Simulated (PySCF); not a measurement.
# C3H6ClGa: NMR shifts at several levels of theory, part 2 of 2

PySCF 2.14.0. Atoms count from 0. Earlier steps stand in the parts before.

### 9 NMR shieldings: KT2/pcSseg-2

The job: settings as JSON, then the geometry in Å.

```
{"job": {"kind": "nmr", "xc": "KT2", "basis": "pcSseg-2", "pop": false}, "charge": 0, "multiplicity": 1}
Cl     2.814369    -0.350574     0.321274
Ga     1.302370     1.055774     0.990850
C     -0.451212     0.487416     0.415422
C     -0.738417    -1.000263     0.319847
C     -0.586138    -0.208690    -0.927320
H      1.838795     2.270577     1.805687
H     -1.301873     1.112055     0.706945
H     -1.738931    -1.333600     0.609059
H      0.063268    -1.699192     0.577559
H     -1.479489     0.016670    -1.516350
H      0.318262    -0.367830    -1.522593
```

Level: GIAO KT2/pcSseg-2 NMR shielding, non-relativistic, gas phase.

The program printed:

```text
coarse grid: 44104 points
cycle   1  E = -2516.6562332472  dE = -1.438e-01  |g| = 8.910e-01  |ddm| = 2.488e+00
cycle   2  E = -2516.2927959970  dE =  3.634e-01  |g| = 1.644e+00  |ddm| = 1.446e+00
cycle   3  E = -2516.7653384758  dE = -4.725e-01  |g| = 1.504e-01  |ddm| = 1.103e+00
cycle   4  E = -2516.7709141932  dE = -5.576e-03  |g| = 6.269e-02  |ddm| = 2.449e-01
cycle   5  E = -2516.7718566589  dE = -9.425e-04  |g| = 2.172e-02  |ddm| = 7.304e-02
cycle   6  E = -2516.7719598322  dE = -1.032e-04  |g| = 6.273e-03  |ddm| = 2.218e-02
cycle   7  E = -2516.7719694883  dE = -9.656e-06  |g| = 1.441e-03  |ddm| = 6.599e-03
final grid: 90896 points
cycle   8  E = -2516.7718983032  dE =  6.122e-07  |g| = 2.322e-03  |ddm| = 4.879e-03
cycle   9  E = -2516.7718950389  dE =  3.264e-06  |g| = 4.318e-03  |ddm| = 5.405e-03
cycle  10  E = -2516.7718996868  dE = -4.648e-06  |g| = 4.172e-04  |ddm| = 3.525e-03
cycle  11  E = -2516.7718997173  dE = -3.057e-08  |g| = 6.640e-05  |ddm| = 3.384e-04
cycle  12  E = -2516.7718997184  dE = -1.095e-09  |g| = 1.373e-05  |ddm| = 7.738e-05
cycle  13  E = -2516.7718997185  dE = -5.230e-11  |g| = 2.555e-06  |ddm| = 1.423e-05
converged SCF energy = -2516.7718997185

GIAO shielding tensors (ppm)
atom      isotropic    diamagn.    paramagn.     s11        s22        s33       span
  0 Cl     860.204    1150.806    -290.601    560.374    915.587   1104.652    544.278
  1 Ga    1199.017    2643.539   -1444.523    934.730   1226.016   1436.304    501.575
  2 C      173.998     246.345     -72.347    121.721    174.202    226.071    104.350
  3 C      178.465     247.812     -69.347    150.598    170.214    214.581     63.983
  4 C      178.478     247.587     -69.108    150.548    170.353    214.534     63.986
  5 H       24.477      27.109      -2.632     18.431     18.714     36.286     17.856
  6 H       30.809      29.841       0.968     23.678     27.088     41.662     17.983
  7 H       30.395      28.776       1.620     24.291     25.820     41.076     16.785
  8 H       30.259      30.835      -0.576     23.232     29.543     38.001     14.770
  9 H       30.399      29.010       1.389     24.295     25.816     41.087     16.792
 10 H       30.290      31.064      -0.774     23.309     29.554     38.007     14.698
```

Run time: 50 s. Hardware: 1 thread of Arm Neoverse V2, shared host; peak memory 1.2 GiB.

This run: δ C2 8.3, C3 3.8, Cl0 82, Ga1 521, H5 6.70, H8 0.90 ppm (means over like atoms).

### 10 NMR shieldings: KT3/pcSseg-2

The job, as its differences from that of step 9:

```diff
@@ -1,2 +1,2 @@
-{"job": {"kind": "nmr", "xc": "KT2", "basis": "pcSseg-2", "pop": false}, "charge": 0, "multiplicity": 1}
+{"job": {"kind": "nmr", "xc": "KT3", "basis": "pcSseg-2", "pop": false}, "charge": 0, "multiplicity": 1}
 Cl     2.814369    -0.350574     0.321274
```

Method: GIAO KT3/pcSseg-2 NMR shielding, non-relativistic, gas phase.

The program printed:

```text
coarse grid: 44104 points
cycle   1  E = -2515.6482233720  dE = -1.658e-01  |g| = 8.513e-01  |ddm| = 2.443e+00
cycle   2  E = -2515.3144495382  dE =  3.338e-01  |g| = 1.536e+00  |ddm| = 1.501e+00
cycle   3  E = -2515.7601893610  dE = -4.457e-01  |g| = 1.439e-01  |ddm| = 1.096e+00
cycle   4  E = -2515.7648648717  dE = -4.676e-03  |g| = 5.505e-02  |ddm| = 2.200e-01
cycle   5  E = -2515.7655651851  dE = -7.003e-04  |g| = 1.771e-02  |ddm| = 6.915e-02
cycle   6  E = -2515.7656440357  dE = -7.885e-05  |g| = 6.185e-03  |ddm| = 2.094e-02
cycle   7  E = -2515.7656532182  dE = -9.183e-06  |g| = 1.488e-03  |ddm| = 6.056e-03
final grid: 90896 points
cycle   8  E = -2515.7656245307  dE =  5.063e-07  |g| = 2.441e-03  |ddm| = 5.255e-03
cycle   9  E = -2515.7656217161  dE =  2.815e-06  |g| = 4.418e-03  |ddm| = 5.091e-03
cycle  10  E = -2515.7656258407  dE = -4.125e-06  |g| = 3.413e-04  |ddm| = 3.180e-03
cycle  11  E = -2515.7656258742  dE = -3.358e-08  |g| = 6.181e-05  |ddm| = 3.989e-04
cycle  12  E = -2515.7656258752  dE = -9.582e-10  |g| = 1.040e-05  |ddm| = 6.741e-05
converged SCF energy = -2515.7656258752

GIAO shielding tensors (ppm)
atom      isotropic    diamagn.    paramagn.     s11        s22        s33       span
  0 Cl     887.242    1151.382    -264.140    619.052    947.159   1095.515    476.464
  1 Ga    1253.742    2643.531   -1389.789   1019.074   1248.866   1493.286    474.212
  2 C      175.830     246.820     -70.990    127.188    173.902    226.400     99.212
  3 C      177.376     248.165     -70.789    149.775    169.171    213.180     63.405
  4 C      177.381     248.148     -70.767    149.730    169.280    213.134     63.403
  5 H       25.070      27.626      -2.556     19.079     19.217     36.915     17.836
  6 H       31.158      29.855       1.303     23.999     27.429     42.047     18.048
  7 H       30.596      28.776       1.820     24.522     26.146     41.120     16.599
  8 H       30.476      31.134      -0.658     23.438     29.844     38.148     14.710
  9 H       30.599      29.102       1.496     24.525     26.141     41.129     16.604
 10 H       30.508      31.468      -0.961     23.515     29.855     38.154     14.639
```

Wall time 48 s (1 thread of Arm Neoverse V2, shared host); peak memory 1.2 GiB.

Key values: δ C2 5.5, C3 3.9, Cl0 50, Ga1 465, H5 6.28, H8 0.86 ppm (means over like atoms).

### 11 Nuclear shieldings: B97-D/pcSseg-2

The job, as its differences from that of step 10:

```diff
@@ -1,2 +1,2 @@
-{"job": {"kind": "nmr", "xc": "KT3", "basis": "pcSseg-2", "pop": false}, "charge": 0, "multiplicity": 1}
+{"job": {"kind": "nmr", "xc": "B97-D", "basis": "pcSseg-2", "pop": false}, "charge": 0, "multiplicity": 1}
 Cl     2.814369    -0.350574     0.321274
```

Method: GIAO B97-D/pcSseg-2 NMR shielding, non-relativistic, gas phase.

The program printed:

```text
coarse grid: 44104 points
cycle   1  E = -2503.8585178058  dE = -1.673e-01  |g| = 1.117e+00  |ddm| = 2.365e+00
cycle   2  E = -2503.4180628546  dE =  4.405e-01  |g| = 1.999e+00  |ddm| = 1.532e+00
cycle   3  E = -2503.9912612166  dE = -5.732e-01  |g| = 1.789e-01  |ddm| = 1.193e+00
cycle   4  E = -2503.9985332387  dE = -7.272e-03  |g| = 8.740e-02  |ddm| = 2.808e-01
cycle   5  E = -2504.0004250760  dE = -1.892e-03  |g| = 2.439e-02  |ddm| = 8.435e-02
cycle   6  E = -2504.0005362805  dE = -1.112e-04  |g| = 7.600e-03  |ddm| = 2.355e-02
cycle   7  E = -2504.0005502479  dE = -1.397e-05  |g| = 2.443e-03  |ddm| = 8.372e-03
cycle   8  E = -2504.0005516085  dE = -1.361e-06  |g| = 6.774e-04  |ddm| = 2.272e-03
final grid: 90896 points
cycle   9  E = -2504.0005075201  dE = -1.252e-07  |g| = 1.156e-03  |ddm| = 4.837e-03
cycle  10  E = -2504.0005067427  dE =  7.774e-07  |g| = 2.101e-03  |ddm| = 2.336e-03
cycle  11  E = -2504.0005078362  dE = -1.093e-06  |g| = 1.596e-04  |ddm| = 1.557e-03
cycle  12  E = -2504.0005078420  dE = -5.874e-09  |g| = 3.815e-05  |ddm| = 1.501e-04
cycle  13  E = -2504.0005078423  dE = -2.760e-10  |g| = 1.171e-05  |ddm| = 3.242e-05
converged SCF energy = -2504.0005078423

GIAO shielding tensors (ppm)
atom      isotropic    diamagn.    paramagn.     s11        s22        s33       span
  0 Cl     858.589    1150.349    -291.761    563.222    923.341   1089.203    525.981
  1 Ga    1167.704    2641.442   -1473.739    900.856   1190.224   1412.031    511.175
  2 C      169.755     246.434     -76.679    118.052    169.292    221.921    103.869
  3 C      173.776     247.700     -73.923    145.232    166.474    209.623     64.390
  4 C      173.786     247.706     -73.920    145.188    166.591    209.577     64.389
  5 H       24.737      27.372      -2.635     18.677     18.965     36.569     17.892
  6 H       31.065      30.295       0.770     24.056     27.519     41.621     17.565
  7 H       30.617      29.236       1.380     24.628     26.233     40.989     16.360
  8 H       30.461      30.930      -0.469     23.535     29.883     37.965     14.429
  9 H       30.620      29.502       1.117     24.632     26.228     40.999     16.366
 10 H       30.493      31.195      -0.702     23.612     29.897     37.970     14.357
```

It took 50 s on 1 thread of Arm Neoverse V2, shared host; peak memory 1.2 GiB.

In short: δ C2 9.3, C3 5.2, Cl0 68, Ga1 513, H5 6.66, H8 0.92 ppm (means over like atoms).

### 12 NMR shieldings: B3LYP/pcSseg-2

The job, as its differences from that of step 11:

```diff
@@ -1,2 +1,2 @@
-{"job": {"kind": "nmr", "xc": "B97-D", "basis": "pcSseg-2", "pop": false}, "charge": 0, "multiplicity": 1}
+{"job": {"kind": "nmr", "xc": "B3LYP", "basis": "pcSseg-2", "pop": false}, "charge": 0, "multiplicity": 1}
 Cl     2.814369    -0.350574     0.321274
```

Level: GIAO B3LYP/pcSseg-2 NMR shielding, non-relativistic, gas phase.

The program printed:

```text
coarse grid: 44104 points
cycle   1  E = -2503.0495136703  dE = -8.071e-02  |g| = 1.275e+00  |ddm| = 2.317e+00
cycle   2  E = -2502.8383343533  dE =  2.112e-01  |g| = 1.897e+00  |ddm| = 1.219e+00
cycle   3  E = -2503.1850112729  dE = -3.467e-01  |g| = 1.018e-01  |ddm| = 8.042e-01
cycle   4  E = -2503.1864248923  dE = -1.414e-03  |g| = 3.009e-02  |ddm| = 1.048e-01
cycle   5  E = -2503.1866396342  dE = -2.147e-04  |g| = 8.874e-03  |ddm| = 3.381e-02
cycle   6  E = -2503.1866561308  dE = -1.650e-05  |g| = 2.878e-03  |ddm| = 7.750e-03
cycle   7  E = -2503.1866580949  dE = -1.964e-06  |g| = 6.229e-04  |ddm| = 2.752e-03
final grid: 90896 points
cycle   8  E = -2503.1866059427  dE = -5.103e-08  |g| = 9.144e-04  |ddm| = 3.225e-03
cycle   9  E = -2503.1866056527  dE =  2.899e-07  |g| = 1.470e-03  |ddm| = 1.729e-03
cycle  10  E = -2503.1866061383  dE = -4.856e-07  |g| = 8.521e-05  |ddm| = 1.040e-03
cycle  11  E = -2503.1866061394  dE = -1.075e-09  |g| = 1.433e-05  |ddm| = 6.535e-05
cycle  12  E = -2503.1866061394  dE = -2.910e-11  |g| = 4.359e-06  |ddm| = 1.378e-05
converged SCF energy = -2503.1866061394

GIAO shielding tensors (ppm)
atom      isotropic    diamagn.    paramagn.     s11        s22        s33       span
  0 Cl     876.463    1149.503    -273.039    584.288    936.043   1109.059    524.771
  1 Ga    1182.446    2638.438   -1455.992    905.323   1206.309   1435.707    530.384
  2 C      172.597     244.825     -72.228    119.911    172.668    225.213    105.302
  3 C      175.261     245.304     -70.043    146.041    167.807    211.936     65.895
  4 C      175.279     245.144     -69.864    146.006    167.928    211.903     65.897
  5 H       24.953      27.216      -2.263     18.962     19.043     36.853     17.891
  6 H       31.210      30.363       0.847     24.011     27.517     42.101     18.091
  7 H       30.624      29.469       1.155     24.526     26.088     41.258     16.732
  8 H       30.517      30.780      -0.262     23.454     29.825     38.272     14.818
  9 H       30.627      29.646       0.981     24.530     26.084     41.268     16.738
 10 H       30.549      30.962      -0.414     23.532     29.836     38.279     14.747
```

Wall time 44 s (1 thread of Arm Neoverse V2, shared host); peak memory 1.2 GiB.

This run: δ C2 6.6, C3 3.9, Cl0 51, Ga1 512, H5 6.44, H8 0.86 ppm (means over like atoms).

### 13 Comparing the runs: NMR shifts

Shifts (ppm) of some atoms, chosen among heavy atoms and hydrogens apart, means over like atoms, with basis size and wall time:

```tsv
run	C3	C2	H5	H8	H6	Cl0	Ga1	functions	time
HF/pcSseg-2	-0.7	-9.0	5.40	0.62	-0.63	-52	381	298	28 s
LDA/pcSseg-2	5.2	13.1	7.17	0.97	0.62	124	613	298	42 s
PBE/pcSseg-2	5.1	9.5	6.75	0.91	0.39	83	538	298	49 s
BLYP/pcSseg-2	5.2	11.1	6.79	0.93	0.40	88	545	298	50 s
BP86/pcSseg-2	5.6	10.6	6.84	0.94	0.43	85	543	298	49 s
OPBE/pcSseg-2	5.2	5.0	6.32	0.86	0.19	42	462	298	48 s
KT2/pcSseg-2	3.8	8.3	6.70	0.90	0.37	82	521	298	50 s
KT3/pcSseg-2	3.9	5.5	6.28	0.86	0.20	50	465	298	48 s
B97-D/pcSseg-2	5.2	9.3	6.66	0.92	0.33	68	513	298	50 s
B3LYP/pcSseg-2	3.9	6.6	6.44	0.86	0.18	51	512	298	44 s
```

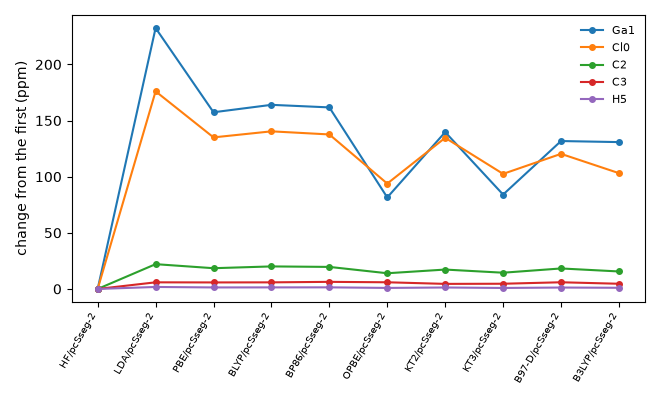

How five of the tabulated atoms move from run to run.

### 14 Summary of results

The summary covers parts 1 to 2.

| quantity | value |
| --- | --- |
| point group | Cs |
| rotational constants (main isotopes) | 3.86, 1.92, 1.43 GHz |
| ¹³C shifts against TMS (HF/pcSseg-2, means over atoms taken as alike) | -0.7, -9.0 ppm |
| ¹H shifts against TMS (HF/pcSseg-2, means over atoms taken as alike) | 5.40, 0.66, 0.62, -0.63 ppm |
| ³⁵Cl shifts against HCl (HF/pcSseg-2) | -52 ppm |
| ⁷¹Ga shifts against GaH4- (HF/pcSseg-2) | 381 ppm |
| range of the shift of Ga1 | 381 to 613 ppm |

**Reading.** Single values in the summary come from the first sound run of each kind (HF/pcSseg-2), which need not be the best level. The start of the PBE0/def2-SVP relaxation was shaken at random by about 0.01 Å, so part of the energy gained, and of the first lengths quoted, undoes that. Relaxing lowered the energy by 0.242 eV in 16 steps; the close pair that moved most is Ga1–C2, from 2.040 to 1.931 Å. No frequency check was run at this level, so the end point may be a saddle. At HF/pcSseg-2: The widest tensor belongs to Ga1: span 520 ppm, with a paramagnetic part of -1189 ppm. Across the 10 runs the shift of Ga1 moves most, between 381 (HF/pcSseg-2) and 613 ppm (LDA/pcSseg-2). Spin-orbit coupling is left out, which matters for shieldings and couplings at and beside the heavy atoms.
